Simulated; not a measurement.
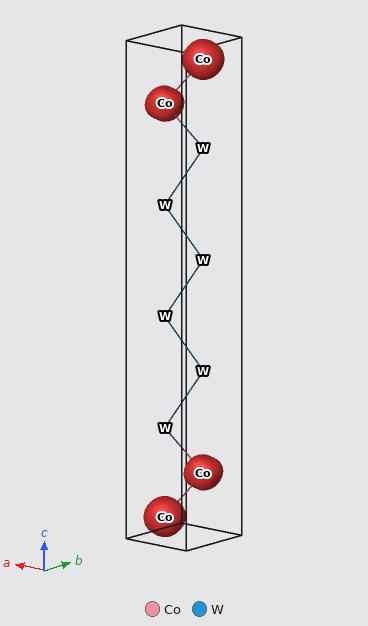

The picture shows: Co$_{2}$W$_{3}$. Isosurface of the spin density (up minus down) at −0.1 e/Å³ (red), seen at an oblique angle. Sticks mark near contacts.

Space group P-3m1; a structure generated by program, which may or may not match a known phase; spin-polarised.

Level of theory: DFT PBE, scalar-relativistic, plane waves, PAW.

Core electrons are frozen (PAW), and the valence fields are smoothed inside the atomic spheres.

```
CELL_PARAMETERS angstrom
2.73272 0.00000 0.00000
-1.36636 2.36660 0.00000
0.00000 0.00000 22.37007
ATOMIC_POSITIONS crystal
Co 0.33333 0.66667 0.95818
Co 0.33333 0.66667 0.12822
Co 0.66667 0.33333 0.87178
Co 0.66667 0.33333 0.04182
W 0.33333 0.66667 0.77947
W 0.33333 0.66667 0.33236
W 0.33333 0.66667 0.55585
W 0.66667 0.33333 0.22053
W 0.66667 0.33333 0.44415
W 0.66667 0.33333 0.66764
```

Where is the spin, and how is it ordered?

Answer. The largest spin moments sit on Co: −1.1 μB (×2) and −1.8 μB (×2) in one cell of 10 atoms, with smaller moments on other sites: W (up to +0.08 μB): parallel main moments (a ferromagnetic arrangement) in this solution. The cell of the calculation (10 atoms) carries 5.1 μB of net spin moment.

Run time: the PBE cell relaxation behind this (10 atoms in its input) took 8.1 min of wall time on 4 threads of Intel Xeon at 2.5 GHz (Skylake/Cascade Lake), with a peak memory of 1.7 GiB. Command: `dft run input.yaml --threads 4 --pin off --max-ram 8192MiB --backend cpu --events-out ev --progress --plain --runs-dir out`. The host was shared, so the time is rough. The program was a development build.
